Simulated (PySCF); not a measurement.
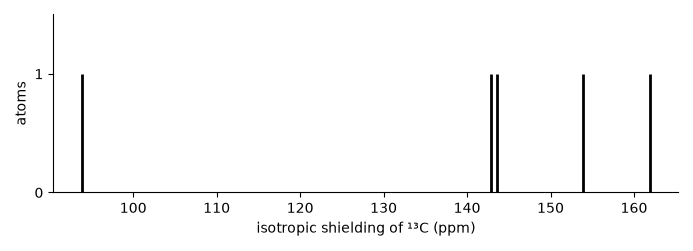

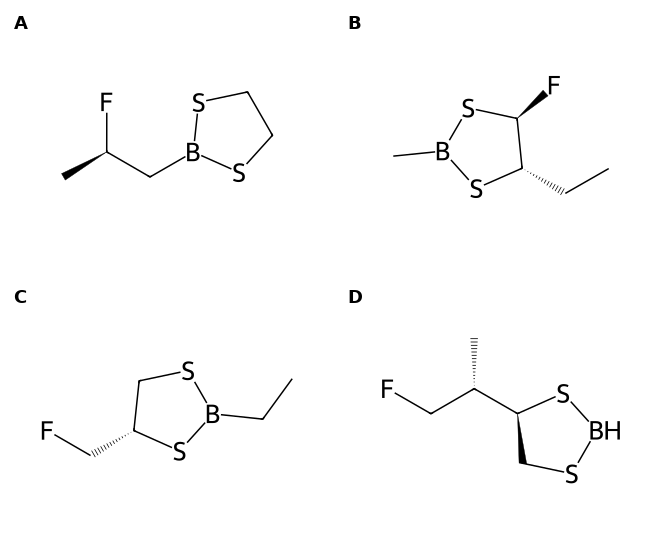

The sticks are computed shieldings of one of the molecules, for one fixed geometry (GFN2-xTB) with near-equal lines merged to their mean. Low shielding means a high chemical shift. Method: GIAO PBE0/pcSseg-1 NMR shielding, non-relativistic, gas phase (PySCF 2.14.0).

> Match the spectrum to a structure.

A, `C[C@@H](F)CB1SCCS1`. Its 5 C atoms give lines at 93.8, 142.9, 143.6, 153.9, 161.9 ppm.

The geometry is semi-empirical. Around B such bond lengths and angles can be off by a tenth of an ångström or more and by several degrees, and values that hang on the shape move with them.

Cost: 4 timed runs behind this (PBE0/pcSseg-1 NMR shielding; inputs of 19 atoms) took 44 to 46 s of wall time each, on one thread of Arm Neoverse V2. The hosts were shared, so the times are rough.
